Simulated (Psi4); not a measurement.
# CH5Sb (SbH2Me) at BP86/def2-QZVPPD (density fitting, core potential, sweep point 7)

Aim: the vertical electron affinity of CH5Sb (SbH2Me) at BP86/def2-QZVPPD (density fitting, core potential, sweep point 7), from 2 runs. 

The calculation is run with Psi4 1.11.

### 1 The molecule

CH5Sb has 7 atoms, charge 0, and is taken as a singlet. As SMILES, `[H][Sb]([H])[CH3]`. Geometry: a GFN2-xTB relaxation, a rough one for these elements and not checked as a minimum.

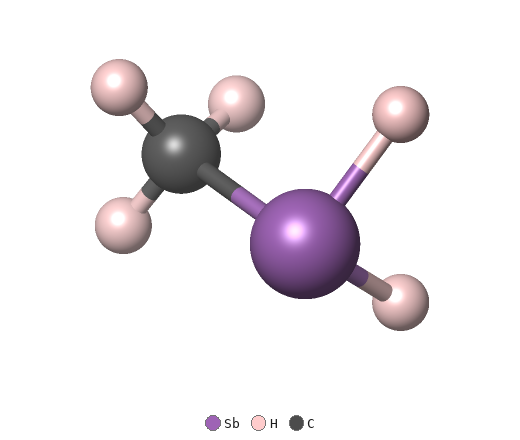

Viewed from a chosen angle; antimony purple, hydrogen pink, carbon dark grey.

### 2 The energy at BP86/def2-QZVPPD (density fitting, core potential, sweep point 7)

Input file job.py:

```python
import psi4

psi4.set_memory('1600 MB')
psi4.set_num_threads(1)
psi4.core.set_output_file('psi4.out', False)

m = psi4.geometry("""
Sb     0.91024328     1.61675519     1.92442150
H      3.52802419     1.62433299     0.07167731
H     -0.34451597     3.87059374     0.01848152
C     -0.80250999    -1.38983687    -0.23517642
H      0.12071570    -3.16410073     0.20718957
H     -0.62602847    -1.01586007    -2.24057268
H     -2.78592874    -1.54188424     0.25397919
units bohr
symmetry c1
""")

psi4.set_options(dict(basis='def2-QZVPPD', puream=True, scf_type='df', dft_radial_points=99, dft_spherical_points=590))

result = psi4.energy("bp86")
print(f'total energy {result:.8f} hartree = {result * 27.211386:.5f} eV')
```

Run with:

```console
$ python job.py
```

psi4.out:

```text
[...]
    !!!  WARNING: ECP capability is in beta. Please check occupations closely.  !!!
[...]
  Running in c1 symmetry.
[...]
  Nuclear repulsion =   74.751963520597201
[...]
  Multiplicity = 1
[...]
  Nalpha       = 17
  Nbeta        = 17
[...]
    Number of basis functions: 316
[...]
   @DF-RKS iter   1:  -280.69307953341672   -8.73430e-01   4.21062e-03 ADIIS/DIIS
[...]
   @DF-RKS iter   9:  -281.49893017261832   -2.86658e-07   9.01500e-07 DIIS
[...]
    Orbital Energies [Eh]
    ---------------------
    Doubly Occupied:
       1A     -9.897430     2A     -5.487649     3A     -3.756320
       4A     -3.756049     5A     -3.751423     6A     -1.197914
       7A     -1.197321     8A     -1.193714     9A     -1.193537
      10A     -1.191071    11A     -0.639426    12A     -0.505517
      13A     -0.372295    14A     -0.370532    15A     -0.293629
      16A     -0.285086    17A     -0.229930
[...]
  @DF-RKS Final Energy:  -281.49893017261832
   => Energetics <=
    Nuclear Repulsion Energy =             74.7519635205972008
    One-Electron Energy =                -623.0137409585677233
    Two-Electron Energy =                 293.5451367150766373
    DFT Exchange-Correlation Energy =     -26.7822894497244341
    Empirical Dispersion Energy =           0.0000000000000000
    VV10 Nonlocal Energy =                  0.0000000000000000
    Total Energy =                       -281.4989301726183157
[...]
 Multipole Moments:
 ------------------------------------------------------------------------------------
     Multipole            Electronic (a.u.)      Nuclear  (a.u.)        Total (a.u.)
 ------------------------------------------------------------------------------------
 L = 1.  Multiply by 2.5417464519 to convert [e a0] to [Debye]
 Dipole X            :          8.5705560           -8.7122646           -0.1417086
 Dipole Y            :         15.1485026          -15.3930765           -0.2445738
 Dipole Z            :         15.0517503          -15.0715766           -0.0198263
 Magnitude           :                                                    0.2833562
[...]
```

On the terminal:

```text
total energy -281.49893017 hartree = -7659.97605 eV
```

It took 57 s on 1 thread of Intel Xeon Platinum 8488C (Sapphire Rapids), shared host; peak memory 1.2 GiB.

### 3 The doublet anion at the same level

Input file ch5sb.py:

```python
import psi4

psi4.set_memory(1600000000)
psi4.set_num_threads(1)
psi4.set_output_file('output.dat', False)

molecule = psi4.geometry("""
-1 2
Sb     0.91024328     1.61675519     1.92442150
H      3.52802419     1.62433299     0.07167731
H     -0.34451597     3.87059374     0.01848152
C     -0.80250999    -1.38983687    -0.23517642
H      0.12071570    -3.16410073     0.20718957
H     -0.62602847    -1.01586007    -2.24057268
H     -2.78592874    -1.54188424     0.25397919
units au
symmetry c1
""")

options = {'basis': 'def2-QZVPPD', 'reference': 'uks', 'puream': True, 'scf_type': 'df', 'dft_radial_points': 99, 'dft_spherical_points': 590, 'maxiter': 150}
psi4.set_options(options)

e_tot = psi4.energy('bp86', molecule=molecule)
print(f'bp86 energy: {e_tot:.10f} Eh')
```

Run with:

```console
$ python ch5sb.py
```

output.dat:

```text
[...]
    !!!  WARNING: ECP capability is in beta. Please check occupations closely.  !!!
[...]
  Running in c1 symmetry.
[...]
  Nuclear repulsion =   74.751963520597201
[...]
  Multiplicity = 2
[...]
  Nalpha       = 18
  Nbeta        = 17
[...]
    Number of basis functions: 316
[...]
   @DF-UKS iter   1:  -280.19269375484322   -3.73044e-01   4.97214e-03 ADIIS/DIIS
[...]
   @DF-UKS iter  13:  -281.48008387186474   -5.19280e-07   1.61935e-07 DIIS
[...]
   @S^2 Observed:                7.506243725E-01
[...]
    Orbital Energies [Eh]
    ---------------------
    Alpha Occupied:
       1A     -9.740208     2A     -5.328327     3A     -3.597542
       4A     -3.595707     5A     -3.592656     6A     -1.038674
       7A     -1.037825     8A     -1.035099     9A     -1.034134
      10A     -1.032238    11A     -0.484137    12A     -0.349971
      13A     -0.217967    14A     -0.216386    15A     -0.140376
      16A     -0.131337    17A     -0.077608    18A      0.072425
    Alpha Virtual:
      19A      0.094242    20A      0.102550    21A      0.127763
      22A      0.132426    23A      0.133788    24A      0.141954
      25A      0.162972    26A      0.165834    27A      0.184214
[...]
  @DF-UKS Final Energy:  -281.48008387186474
   => Energetics <=
    Nuclear Repulsion Energy =             74.7519635205972008
    One-Electron Energy =                -628.3306786526952692
    Two-Electron Energy =                 298.9917461983488920
    DFT Exchange-Correlation Energy =     -26.8931149381155699
    Empirical Dispersion Energy =           0.0000000000000000
    VV10 Nonlocal Energy =                  0.0000000000000000
    Total Energy =                       -281.4800838718647356
[...]
 Multipole Moments:
 ------------------------------------------------------------------------------------
     Multipole            Electronic (a.u.)      Nuclear  (a.u.)        Total (a.u.)
 ------------------------------------------------------------------------------------
 L = 1.  Multiply by 2.5417464519 to convert [e a0] to [Debye]
 Dipole X            :          9.2564617           -8.7122646            0.5441971
 Dipole Y            :         16.3593952          -15.3930765            0.9663187
 Dipole Z            :         15.7414337          -15.0715766            0.6698571
 Magnitude           :                                                    1.2956199
[...]
```

On the terminal:

```text
bp86 energy: -281.4800838719 Eh
```

Wall time 2 min (1 thread of Intel Xeon Platinum 8488C (Sapphire Rapids), shared host); peak memory 1.3 GiB.

### 4 Outcome

At BP86/def2-QZVPPD (density fitting, core potential, sweep point 7):

```
                                         quantity          value
                      singlet CH5Sb: total energy  -281.49893 Eh
                     singlet CH5Sb: dipole moment         0.72 D
                       singlet CH5Sb: HOMO energy       -6.26 eV
                       singlet CH5Sb: LUMO energy       -1.16 eV
                     singlet CH5Sb: HOMO–LUMO gap        5.10 eV
                      doublet anion: total energy  -281.48008 Eh
doublet anion: HOMO energy (highest over α and β)        1.97 eV
 doublet anion: LUMO energy (lowest over α and β)        2.36 eV
                              doublet anion: ⟨S²⟩          0.751
vertical electron affinity (to the doublet anion)      -0.513 eV
```

The anion lies 0.51 eV (49.5 kJ/mol) above the neutral: the electron isn't bound at this level, and such a value depends on the basis. The HOMO (doublet anion) lies at positive energy, 1.97 eV, as semi-local functionals often give for anions; only total energies tell whether the electron is bound.
